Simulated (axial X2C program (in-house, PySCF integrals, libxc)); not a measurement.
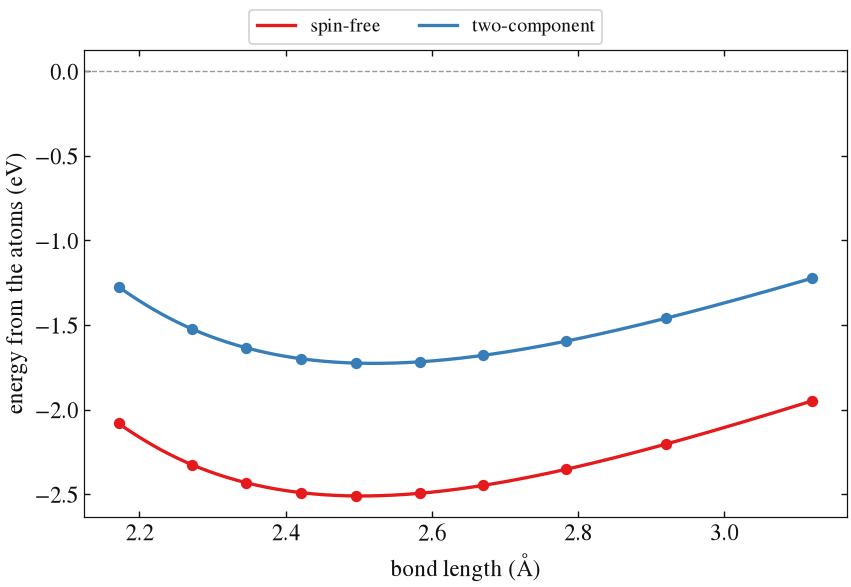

Energy from the atoms of AtLi without and with spin-orbit coupling, each for the lowest determinant of its search; each curve counts from its own atoms. Two-component run: Diatomic molecule, all-electron two-component X2C with atomic mean field, collinear spin, one determinant with the occupation by ω held, energies from the lowest atomic determinants, closed shells restricted. Computed with an in-house axial X2C program; basis dyall-cv3z; with the Gaunt term; method HF; Ω = 0. The other run uses one-electron spin-free X2C with complex orbitals, without the two-electron relativistic terms, so the difference isn't spin-orbit coupling alone; closed shells. Splines pass through the computed points, which are marked.

> How far apart are the curves?

By 0.73 to 0.81 eV over the whole range, with spin-free below.

> Give the values at the computed points.

In eV:
| bond length (Å) | spin-free | two-component |
| --- | --- | --- |
| 2.17 | −2.08 | −1.27 |
| 2.27 | −2.32 | −1.52 |
| 2.35 | −2.43 | −1.63 |
| 2.42 | −2.49 | −1.70 |
| 2.50 | −2.51 | −1.72 |
| 2.58 | −2.49 | −1.72 |
| 2.67 | −2.45 | −1.68 |
| 2.78 | −2.35 | −1.60 |
| 2.92 | −2.20 | −1.46 |
| 3.12 | −1.95 | −1.22 |

Of two timed runs behind this (inputs of 2 atoms), the shorter needed 3.8 s of wall time and the longer 7.2 s, on one thread of Arm Neoverse N1. The hosts were shared, so the times are rough.
